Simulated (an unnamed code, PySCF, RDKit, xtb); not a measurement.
# Which structure has the formula CH3BClLiSi?, part 2 of 2

Given the formula CH3BClLiSi and nothing else, which arrangement of the atoms is the most stable in the gas at 298.15 K, and what are its properties?

xtb, the unnamed code and PySCF; isolated molecules. Earlier steps stand in the parts before.

## 10. c382a at MP2/def2-TZVPP

input.yaml reads:

```yaml
crystal:
  periodic: [false, false, false]
  atoms:
    - symbol: C
      position_ang: [-1.883105, 0.845159, 0.298494]
    - symbol: B
      position_ang: [-2.954525, 1.548945, -0.098539]
    - symbol: Cl
      position_ang: [-0.160557, 0.064320, 2.818207]
    - symbol: Li
      position_ang: [-2.050988, 1.332938, 2.261898]
    - symbol: Si
      position_ang: [-0.456785, -0.130940, 0.616878]
    - symbol: H
      position_ang: [-3.899707, 2.177166, -0.409344]
    - symbol: H
      position_ang: [0.861140, 0.329927, 0.113038]
    - symbol: H
      position_ang: [-0.544086, -1.605760, 0.473839]
basis:
  gaussian:
    orbitals: def2-TZVPP
correlation:
  method: mp2
  frozen_orbitals: {Li: 0, B: 1, Cl: 5, H: 0, Si: 5, C: 1}
```

Command:

```sh
$ dft run input.yaml --threads 1 --pin off --max-ram 2610MiB --events-out events.jsonl --progress --plain --runs-dir runs
```

What it wrote, cut to the lines that bear on the results:

```text
Warning: RAYON_NUM_THREADS=1 ignored (pool sized by the plan → 1); use --threads N
Functional definition: HF
  name "HF"
[...]
1258 factors; integrals over basis functions are off by at most 8.2e-4 eV
[...]
mean field -22320.62834650 eV, -820.2679622685 hartree, gradient 2.7e-6 eV, S^2 0.000000; 0 other end points of the search recorded, 0 dependent functions left out
12 core orbitals not correlated: weight in the atoms' cores, before any rotation towards them, 1.000 or more for the frozen orbitals, at most 0.000 for the correlated occupied ones
reference -22320.62834650 eV, -820.2679622685 hartree; 12, 12 occupied and 183, 183 virtual orbitals, 1258 factors
second order -16.60052288 eV of doubles, -0.00000000 eV of singles
Total energy: -22337.22886938 eV, -820.8780202321 hartree
```

It took 16 s on 1 thread of AMD EPYC (Zen 3), shared host.

## 11. c322b at CCSD(T)/def2-SVP

input.yaml reads:

```yaml
crystal:
  periodic: [false, false, false]
  atoms:
    - {symbol: C, position_ang: [-1.865807, 1.175516, 0.770005]}
    - {symbol: B, position_ang: [-2.316116, -0.140803, 1.271369]}
    - {symbol: Cl, position_ang: [-1.194459, -1.693152, 1.259880]}
    - {symbol: Li, position_ang: [0.694565, -0.768372, 0.333489]}
    - {symbol: Si, position_ang: [-0.246243, 1.495393, 0.096525]}
    - {symbol: H, position_ang: [-0.190815, 2.952540, -0.297374]}
    - {symbol: H, position_ang: [-2.617769, 1.965643, 0.842065]}
    - {symbol: H, position_ang: [-3.361659, -0.468298, 1.736481]}
basis:
  gaussian: {orbitals: def2-SVP}
magnetization: {spin_polarized: false}
correlation: {method: ccsd_t, frozen_orbitals: {Li: 0, B: 1, Cl: 5, H: 0, Si: 5, C: 1}}
```

Command:

```sh
$ dft run input.yaml --threads 1 --pin off --max-ram 2610MiB --events-out events.jsonl --progress --plain --runs-dir runs
```

What it wrote, cut to the lines that bear on the results:

```text
Warning: RAYON_NUM_THREADS=1 ignored (pool sized by the plan → 1); use --threads N
[... 2 set-up lines as earlier in the session ...]
[...]
901 factors; integrals over basis functions are off by at most 9.7e-4 eV
[...]
mean field -22311.21708269 eV, -819.9221047026 hartree, gradient 2.1e-6 eV, S^2 0.000000; 0 other end points of the search recorded, 0 dependent functions left out
12 core orbitals not correlated: weight in the atoms' cores, before any rotation towards them, 1.000 or more for the frozen orbitals, at most 0.000 for the correlated occupied ones
reference -22311.21708269 eV, -819.9221047026 hartree; 12, 12 occupied and 64, 64 virtual orbitals, 901 factors
second order -12.15465615 eV of doubles, -0.00000000 eV of singles
cycle   1  -12.92087718 eV  change   -7.7e-1 eV  update   9.3e-2
[...]
cycle  10  -13.37255881 eV  change    1.6e-5 eV  update   2.0e-5
perturbative correction -0.47996366 eV, -0.0176383390 hartree
Total energy: -22325.06960515 eV, -820.4311755137 hartree
```

Run time: 14 s. Hardware: 1 thread of AMD EPYC (Zen 3), shared host.

## 12. Free energies and the winner

Energies in kcal/mol from c382a; G adds the thermal terms to the CCSD(T)/def2-SVP + MP2/def2-TZVPP - MP2/def2-SVP energy.

| label | SMILES | spin | B3LYP/6-31G* | HF/def2-SVP | MP2/def2-SVP | CCSD(T)/def2-SVP + MP2/def2-TZVPP - MP2/def2-SVP | G | share at equilibrium | T1 |
| --- | --- | --- | --- | --- | --- | --- | --- | --- | --- |
| c382a | [BH]1[Li]2[Cl][SiH2][C]12 ‡ | singlet | 0.0 | 0.0 | 0.0 | 0.0 | 0.0 | 100.0 % | 0.013 |
| c884a | [Cl][Si]1[Li][H][BH][CH]1 ‡ | singlet | 5.5 | 10.9 | 10.9 | 8.9 | 9.9 | < 0.1 % | 0.013 |
| c322b | [Li]1[SiH][CH][BH][Cl]1 ‡ | singlet | 5.0 | 5.3 | 6.7 | 10.1 | 11.1 | < 0.1 % | 0.013 |

‡ marks the bonded skeleton alone, with all bonds drawn single: no Lewis structure was assigned that passes a check against the bond lengths.

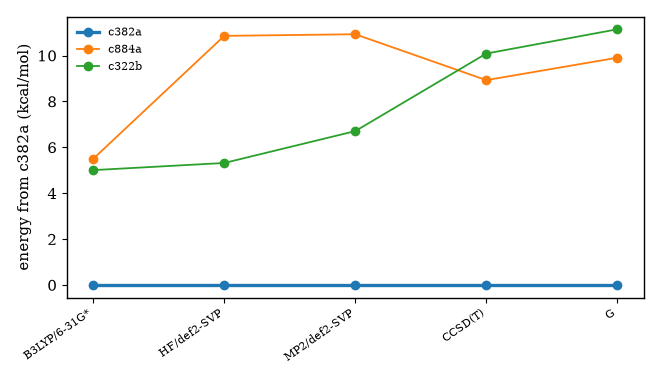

The finalists at each level, measured from c382a.

Lowest found: c382a, `[BH]1[Li]2[Cl][SiH2][C]12` ‡, a singlet of point group Cs. Bond lengths: C1–B2 1.342 Å, C1–Li4 2.030 Å, Cl3–Li4 2.344 Å, C1–Si5 1.757 Å, Cl3–Si5 2.230 Å, B2–H6 1.177 Å, Si5–H7 1.484 Å, Si5–H8 1.484 Å. Some angles: B2–C1–Li4 95.4°, B2–C1–Si5 173.1°, Li4–C1–Si5 91.5°, C1–Li4–Cl3 91.9°, Li4–Cl3–Si5 72.9°, C1–Si5–Cl3 103.8°, C1–B2–H6 178.1°, C1–Si5–H7 119.1°, C1–Si5–H8 119.1°, Cl3–Si5–H7 101.0°.

```xyz
8

C    -1.8831    0.8452    0.2985
B    -2.9545    1.5489   -0.0985
Cl   -0.1606    0.0643    2.8182
Li   -2.0510    1.3329    2.2619
Si   -0.4568   -0.1309    0.6169
H    -3.8997    2.1772   -0.4093
H     0.8611    0.3299    0.1130
H    -0.5441   -1.6058    0.4738
```

‡ marks the bonded skeleton alone, with all bonds drawn single: no Lewis structure was assigned that passes a check against the bond lengths.

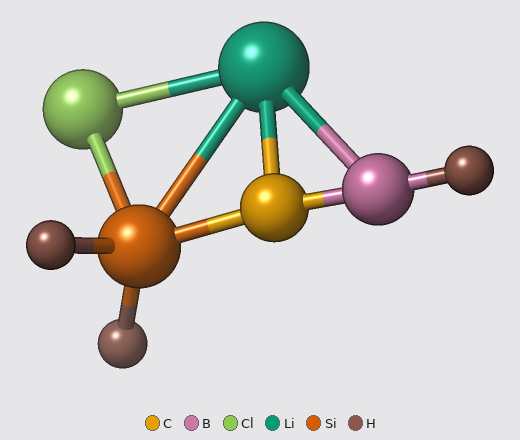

The lowest structure found, seen from a chosen angle (carbon amber, boron pink, chlorine green, lithium teal, silicon orange, hydrogen brown).

## 13. Density, orbitals and dipole (PBE0/def2-TZVPD)

input.yaml reads:

```yaml
crystal:
  periodic: [false, false, false]
  atoms:
    - {symbol: C, position_ang: [-1.883105, 0.845159, 0.298494]}
    - {symbol: B, position_ang: [-2.954525, 1.548945, -0.098539]}
    - {symbol: Cl, position_ang: [-0.160557, 0.064320, 2.818207]}
    - {symbol: Li, position_ang: [-2.050988, 1.332938, 2.261898]}
    - {symbol: Si, position_ang: [-0.456785, -0.130940, 0.616878]}
    - {symbol: H, position_ang: [-3.899707, 2.177166, -0.409344]}
    - {symbol: H, position_ang: [0.861140, 0.329927, 0.113038]}
    - {symbol: H, position_ang: [-0.544086, -1.605760, 0.473839]}
basis:
  gaussian: {orbitals: def2-TZVPD}
output: {forces: true, orbitals: {seedname: orbitals}}
hamiltonian: {xc: pbe0}
```

Command:

```sh
$ dft run input.yaml --threads 1 --pin off --max-ram 2610MiB --events-out events.jsonl --progress --plain --runs-dir runs
```

What it wrote, cut to the lines that bear on the results:

```text
Warning: RAYON_NUM_THREADS=1 ignored (pool sized by the plan → 1); use --threads N
Functional definition: PBE0
  name "PBE0"
[...]
1261 factors; their error is unknown
[...]
mean field -22359.04277562 eV, -821.6796665005 hartree, gradient 5.8e-5 eV, S^2 0.000000; 0 other end points of the search recorded, 0 dependent functions left out
[...]
reference -22359.04282482 eV, -821.6796683085 hartree; 24, 24 occupied and 183, 183 virtual orbitals, 1261 factors
[...]
Atom 3 at    -2.050988     1.332938     2.261898 Å, force     0.111689    -0.095275    -0.076257 eV/Å
Atom 4 at    -0.456785    -0.130940     0.616878 Å, force    -0.061008     0.116984     0.389867 eV/Å
Atom 5 at    -3.899707     2.177166    -0.409344 Å, force    -0.023626     0.017083    -0.000343 eV/Å
Atom 6 at     0.861140     0.329927     0.113038 Å, force    -0.040063     0.015163    -0.000628 eV/Å
Atom 7 at    -0.544086    -1.605760     0.473839 Å, force    -0.027226     0.032817    -0.003931 eV/Å
Dipole moment:    -0.287352     0.316263     0.577762 e Å
```

Wall time 24 s (1 thread of AMD EPYC (Zen 3), shared host); peak memory 0.51 GiB.

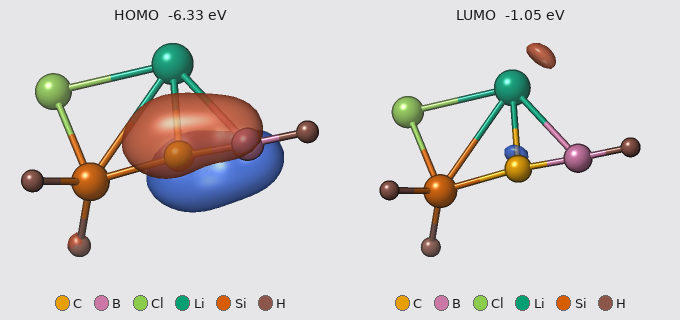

Frontier orbitals of this run, surfaces at ±0.2 Å^-3/2.

## 14. Frequencies after a tight-binding relaxation (GFN2-xTB)

start.xyz reads:

```xyz
8
c382a
C     -1.883105     0.845159     0.298494
B     -2.954525     1.548945    -0.098539
Cl    -0.160557     0.064320     2.818207
Li    -2.050988     1.332938     2.261898
Si    -0.456785    -0.130940     0.616878
H     -3.899707     2.177166    -0.409344
H      0.861140     0.329927     0.113038
H     -0.544086    -1.605760     0.473839
```

Command:

```sh
$ xtb start.xyz --gfn 2 --ohess tight
```

What it wrote, cut to the lines that bear on the results:

```text
[...]
         ::                     SUMMARY                     ::
         :::::::::::::::::::::::::::::::::::::::::::::::::::::
         :: total energy             -11.446474261384 Eh    ::
         :: gradient norm              0.000132392966 Eh/a0 ::
         :: HOMO-LUMO gap              3.062377109336 eV    ::
         ::.................................................::
         :: SCC energy               -11.565950131832 Eh    ::
         :: -> isotropic ES            0.071339382947 Eh    ::
         :: -> anisotropic ES          0.005146957887 Eh    ::
         :: -> anisotropic XC         -0.009767499555 Eh    ::
         :: -> dispersion             -0.005642186162 Eh    ::
         :: repulsion energy           0.119475870447 Eh    ::
         :: add. restraining           0.000000000000 Eh    ::
         :: total charge               0.000000000000 e     ::
         :::::::::::::::::::::::::::::::::::::::::::::::::::::
[...]
          | TOTAL ENERGY              -11.446474261428 Eh   |
          | TOTAL ENTHALPY            -11.403772731301 Eh   |
          | TOTAL FREE ENERGY         -11.443854308264 Eh   |
          | GRADIENT NORM               0.000132483752 Eh/α |
[...]
```

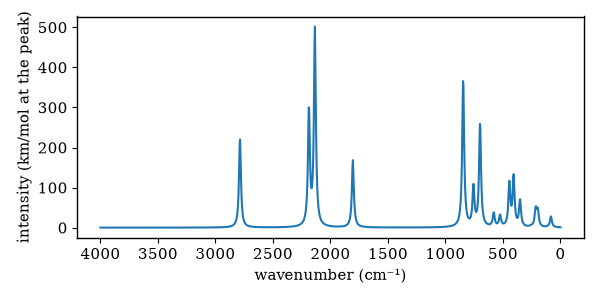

Harmonic infrared spectrum, unscaled, lines broadened by 10 cm⁻¹.

## 15. Electronic excitations (TD-CAM-B3LYP/def2-SVPD)

An in-house driver calls PySCF's response routines at TD-CAM-B3LYP/def2-SVPD; it has no typed input.

What it wrote:

```text
coarse grid: 8360 points
cycle   1  E = -821.4981121265  dE =  3.478e-01  |g| = 5.949e-01  |ddm| = 5.747e+00
cycle   2  E = -821.4571748447  dE =  4.094e-02  |g| = 6.955e-01  |ddm| = 1.709e+00
cycle   3  E = -821.5980428440  dE = -1.409e-01  |g| = 9.788e-02  |ddm| = 1.067e+00
cycle   4  E = -821.6007706974  dE = -2.728e-03  |g| = 3.515e-02  |ddm| = 2.394e-01
cycle   5  E = -821.6011722444  dE = -4.015e-04  |g| = 4.034e-03  |ddm| = 6.812e-02
cycle   6  E = -821.6011783046  dE = -6.060e-06  |g| = 1.566e-03  |ddm| = 1.358e-02
final grid: 73056 points
cycle   7  E = -821.6961212828  dE = -3.699e-05  |g| = 4.631e-03  |ddm| = 5.696e-02
cycle   8  E = -821.6961220275  dE = -7.447e-07  |g| = 4.465e-03  |ddm| = 1.399e-02
cycle   9  E = -821.6961271218  dE = -5.094e-06  |g| = 9.414e-04  |ddm| = 6.985e-03
cycle  10  E = -821.6961273749  dE = -2.531e-07  |g| = 2.233e-04  |ddm| = 1.501e-03
cycle  11  E = -821.6961274045  dE = -2.960e-08  |g| = 7.702e-05  |ddm| = 5.776e-04
cycle  12  E = -821.6961274090  dE = -4.505e-09  |g| = 2.350e-05  |ddm| = 2.777e-04
cycle  13  E = -821.6961274097  dE = -7.258e-10  |g| = 1.075e-05  |ddm| = 8.980e-05
converged SCF energy = -821.6961274097

Static polarisability (au): isotropic 80.257, principal 62.524 73.663 104.583

Singlet excitations
state   eV       nm        f      main configurations
  1   3.8678    320.6   0.00562   H->L 0.46, H->L+1 0.44
  2   4.6976    263.9   0.02306   H-1->L 0.47, H-1->L+1 0.24, H->L+5 0.20
  3   4.7223    262.6   0.01770   H->L 0.49, H->L+1 0.41
  4   5.2977    234.0   0.02402   H-1->L 0.46, H-1->L+1 0.28, H->L+5 0.17
  5   5.5544    223.2   0.00058   H-1->L+5 0.88
  6   5.8519    211.9   0.02024   H->L+3 0.79
  7   5.9256    209.2   0.07247   H->L+2 0.91
  8   6.3266    196.0   0.01754   H-1->L+2 0.81, H-1->L+5 0.08

Triplet excitations (Tamm-Dancoff, eV): 3.6674 3.9747 4.3472
```

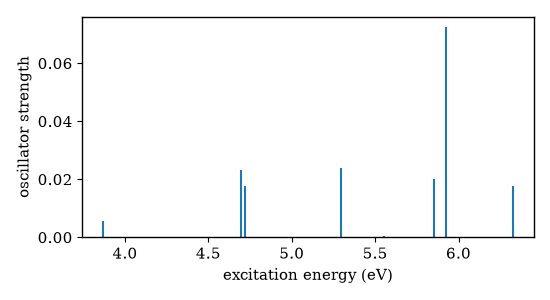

Vertical excitations as sticks.

The roots found:

```
excited state  energy (eV)  strength
            1        3.868    0.0056
            2        4.698    0.0231
            3        4.722    0.0177
            4        5.298    0.0240
            5        5.554    0.0006
            6        5.852    0.0202
            7        5.926    0.0725
            8        6.327    0.0175
```

## 16. NMR shieldings (GIAO PBE0/pcSseg-1)

An in-house driver calls PySCF's response routines at GIAO PBE0/pcSseg-1; it has no typed input.

What it wrote:

```text
coarse grid: 8360 points
cycle   1  E = -821.4567560412  dE =  3.443e-01  |g| = 6.343e-01  |ddm| = 2.486e+00
cycle   2  E = -821.2875301951  dE =  1.692e-01  |g| = 9.388e-01  |ddm| = 1.417e+00
cycle   3  E = -821.5609477885  dE = -2.734e-01  |g| = 1.657e-01  |ddm| = 9.951e-01
cycle   4  E = -821.5687149023  dE = -7.767e-03  |g| = 5.154e-02  |ddm| = 1.805e-01
cycle   5  E = -821.5695231009  dE = -8.082e-04  |g| = 1.189e-02  |ddm| = 5.886e-02
cycle   6  E = -821.5695656210  dE = -4.252e-05  |g| = 2.416e-03  |ddm| = 1.550e-02
cycle   7  E = -821.5695670927  dE = -1.472e-06  |g| = 3.371e-04  |ddm| = 2.432e-03
final grid: 73056 points
cycle   8  E = -821.5889000258  dE = -5.256e-05  |g| = 6.188e-03  |ddm| = 2.398e-02
cycle   9  E = -821.5888866231  dE =  1.340e-05  |g| = 9.239e-03  |ddm| = 1.309e-02
cycle  10  E = -821.5889098533  dE = -2.323e-05  |g| = 1.564e-03  |ddm| = 7.733e-03
cycle  11  E = -821.5889104848  dE = -6.315e-07  |g| = 6.099e-04  |ddm| = 1.790e-03
cycle  12  E = -821.5889106123  dE = -1.275e-07  |g| = 6.170e-05  |ddm| = 6.354e-04
cycle  13  E = -821.5889106137  dE = -1.412e-09  |g| = 1.425e-05  |ddm| = 8.564e-05
cycle  14  E = -821.5889106138  dE = -8.492e-11  |g| = 3.995e-06  |ddm| = 2.234e-05
converged SCF energy = -821.5889106138

GIAO shielding tensors (ppm)
atom      isotropic    diamagn.    paramagn.     s11        s22        s33       span
  0 C      122.305     262.127    -139.822     41.391     71.418    254.107    212.716
  1 B       73.573     203.933    -130.360     20.718     23.846    176.156    155.438
  2 Cl     932.747    1147.923    -215.176    866.649    867.846   1063.746    197.097
  3 Li      89.113      99.423     -10.309     81.230     88.007     98.103     16.873
  4 Si     387.401     877.218    -489.816    335.689    397.709    428.806     93.117
  5 H       29.008      29.268      -0.260     26.144     26.323     34.556      8.412
  6 H       25.615      28.294      -2.679     21.635     23.981     31.229      9.594
  7 H       25.615      27.699      -2.083     21.635     23.981     31.229      9.594
```

Isotropic shieldings (absolute, not shifts):

| atoms | shielding (ppm) |
| --- | --- |
| C1 | 122.3 |
| B2 | 73.6 |
| Cl3 | 932.7 |
| Li4 | 89.1 |
| Si5 | 387.4 |
| H6 | 29.01 |
| H7 | 25.62 |
| H8 | 25.62 |

## 17. The cation at the same geometry (PBE0/def2-TZVPD)

Changes to input.yaml since step 13:

```diff
@@ -12,4 +12,9 @@
 basis:
-  gaussian: {orbitals: def2-TZVPD}
-output: {forces: true, orbitals: {seedname: orbitals}}
-hamiltonian: {xc: pbe0}
+  gaussian:
+    orbitals: def2-TZVPD
+total_charge: 1
+magnetization:
+  spin_polarized: true
+  initial_magnetization: 1
+hamiltonian:
+  xc: {name: PBE0}
```

Command:

```sh
$ dft run input.yaml --threads 1 --pin off --max-ram 2610MiB --events-out events.jsonl --progress --plain --runs-dir runs
```

What it wrote, cut to the lines that bear on the results:

```text
Warning: RAYON_NUM_THREADS=1 ignored (pool sized by the plan → 1); use --threads N
[... 2 set-up lines as earlier in the session ...]
[...]
1261 factors; their error is unknown
[...]
mean field -22350.80035947 eV, -821.3767632940 hartree, gradient 1.5e-5 eV, S^2 0.753762; 2 other end points of the search recorded, 0 dependent functions left out
reference -22350.80040842 eV, -821.3767650928 hartree; 24, 23 occupied and 183, 184 virtual orbitals, 1261 factors
Total energy: -22350.80040842 eV, -821.3767650928 hartree
```

Wall time 65 s (1 thread of AMD EPYC (Zen 3), shared host); peak memory 0.64 GiB.

Difference from the parent: 8.24 eV.

## 18. The anion at the same geometry (PBE0/def2-TZVPD)

Changes to input.yaml since step 17:

```diff
@@ -14,3 +14,2 @@
     orbitals: def2-TZVPD
-total_charge: 1
 magnetization:
@@ -18,3 +17,6 @@
   initial_magnetization: 1
+total_charge: -1
 hamiltonian:
-  xc: {name: PBE0}
+  xc: pbe0
+scf:
+  lower_state_search: "off"
```

Command:

```sh
$ dft run input.yaml --threads 1 --pin off --max-ram 2610MiB --events-out events.jsonl --progress --plain --runs-dir runs
```

What it wrote, cut to the lines that bear on the results:

```text
Warning: RAYON_NUM_THREADS=1 ignored (pool sized by the plan → 1); use --threads N
[... 2 set-up lines as earlier in the session ...]
[...]
1261 factors; their error is unknown
[...]
mean field -22359.23315863 eV, -821.6866629471 hartree, gradient 5.4e-6 eV, S^2 0.750196; 0 other end points of the search recorded, 0 dependent functions left out
reference -22359.23322953 eV, -821.6866655526 hartree; 25, 24 occupied and 182, 183 virtual orbitals, 1261 factors
Total energy: -22359.23322953 eV, -821.6866655526 hartree
Checks for a lower state left out: stability, starts, cluster_reference, orbital_swaps, neighbouring_geometries, increment
```

Wall time 35 s (1 thread of AMD EPYC (Zen 3), shared host); peak memory 0.54 GiB.

Parent less the species with the added electron: 0.19 eV.

## 19. The triplet at the same geometry (PBE0/def2-TZVPD)

Changes to input.yaml since step 18:

```diff
@@ -16,7 +16,4 @@
   spin_polarized: true
-  initial_magnetization: 1
-total_charge: -1
+  initial_magnetization: 2
 hamiltonian:
-  xc: pbe0
-scf:
-  lower_state_search: "off"
+  xc: {name: PBE0}
```

Command:

```sh
$ dft run input.yaml --threads 1 --pin off --max-ram 2610MiB --events-out events.jsonl --progress --plain --runs-dir runs
```

What it wrote, cut to the lines that bear on the results:

```text
Warning: RAYON_NUM_THREADS=1 ignored (pool sized by the plan → 1); use --threads N
[... 2 set-up lines as earlier in the session ...]
[...]
1261 factors; their error is unknown
[...]
mean field -22355.48205020 eV, -821.5488122549 hartree, gradient 4.9e-6 eV, S^2 2.005697; 6 other end points of the search recorded, 0 dependent functions left out
reference -22355.48210983 eV, -821.5488144463 hartree; 25, 23 occupied and 182, 184 virtual orbitals, 1261 factors
Total energy: -22355.48210983 eV, -821.5488144463 hartree
```

Run time: 2.2 min. Hardware: 1 thread of AMD EPYC (Zen 3), shared host; peak memory 0.87 GiB.

It lies 3.56 eV above the singlet.

## 20. Stability of the closed-shell solution (PBE0/def2-SVP)

input.py reads:

```python
# CH3BClLiSi
from pyscf import gto, dft

mol = gto.Mole()
mol.atom = '''
C   -1.883105   0.845159   0.298494
B   -2.954525   1.548945  -0.098539
Cl  -0.160557   0.064320   2.818207
Li  -2.050988   1.332938   2.261898
Si  -0.456785  -0.130940   0.616878
H   -3.899707   2.177166  -0.409344
H    0.861140   0.329927   0.113038
H   -0.544086  -1.605760   0.473839
'''
mol.max_memory = 1860
mol.verbose = 3
mol.spin = 0
mol.basis = 'def2-svp'
mol.charge = 0
mol.build()

mf = dft.RKS(mol, xc='pbe0')
mf = mf.density_fit(auxbasis='def2-universal-jkfit')
mf.grids.level = 3
mf.max_cycle = 100
mf.kernel()
if not mf.converged:
    mf = mf.newton().run(mf.mo_coeff, mf.mo_occ)

e_final = mf.e_tot
print('E = %.10f Eh' % e_final)
mo_i, mo_e, stable_i, stable_e = mf.stability(internal=True, external=True, return_status=True)
print('stable: internal', stable_i, 'external', stable_e)
```

Command:

```sh
$ OMP_NUM_THREADS=1 python input.py
```

What it wrote:

```text
converged SCF energy = -821.3426804318
E = -821.3426804318 Eh
<class 'pyscf.df.df_jk.DFRKS'> wavefunction is stable in the internal stability analysis
<class 'pyscf.df.df_jk.DFRKS'> wavefunction is stable in the real -> complex stability analysis
<class 'pyscf.df.df_jk.DFRKS'> wavefunction is stable in the RHF/RKS -> UHF/UKS stability analysis
stable: internal True external True
```

## 21. What came out

The summary covers parts 1 to 2.

| quantity | value |
| --- | --- |
| lowest structure found | [BH]1[Li]2[Cl][SiH2][C]12 ‡, singlet, Cs |
| next finalist | [Cl][Si]1[Li][H][BH][CH]1 ‡, singlet, 9.9 kcal/mol higher in G |
| share at equilibrium, among the finalists | 100.0 % |
| funnel | 94 starts, 74 minima at GFN2-xTB, 16 screening runs, 6 relaxed, 3 ranked |
| harmonic wavenumbers, lowest and highest (B3LYP/6-31G*) | 107 and 2849 cm⁻¹ |
| rotational constants, same geometry | 0.237, 0.07826, 0.06007 cm⁻¹ |
| dipole moment (PBE0/def2-TZVPD) | 3.45 D |
| HOMO energy (PBE0/def2-TZVPD) | -6.33 eV |
| LUMO energy (PBE0/def2-TZVPD) | -1.05 eV |
| HOMO–LUMO gap (PBE0/def2-TZVPD) | 5.28 eV |
| lowest excitation (TD-CAM-B3LYP/def2-SVPD) | 3.87 eV (f = 0.006) |
| strongest of the states computed, same level | 5.93 eV (f = 0.072) |
| lowest triplet excitation, same level, Tamm-Dancoff | 3.67 eV |
| vertical ionisation energy | 8.24 eV |
| vertical electron affinity | 0.19 eV |
| vertical triplet less singlet | +3.56 eV |

What this shows: `[BH]1[Li]2[Cl][SiH2][C]12` ‡ comes out lowest. Among the finalists first place is clear (9.9 kcal/mol); structures outside the list aren't covered. B3LYP/6-31G*, HF/def2-SVP and MP2/def2-SVP already put its bonding pattern lowest among the structures in one piece. Lowest found is not proven lowest: the search is finite, and each finalist counts with one conformer. Patterns outside the rules of the enumeration were met only by chance. Bonds to the alkali or alkaline-earth atom are largely ionic, and its place along soft bends is ill-defined.

‡ marks the bonded skeleton alone, with all bonds drawn single: no Lewis structure was assigned that passes a check against the bond lengths.
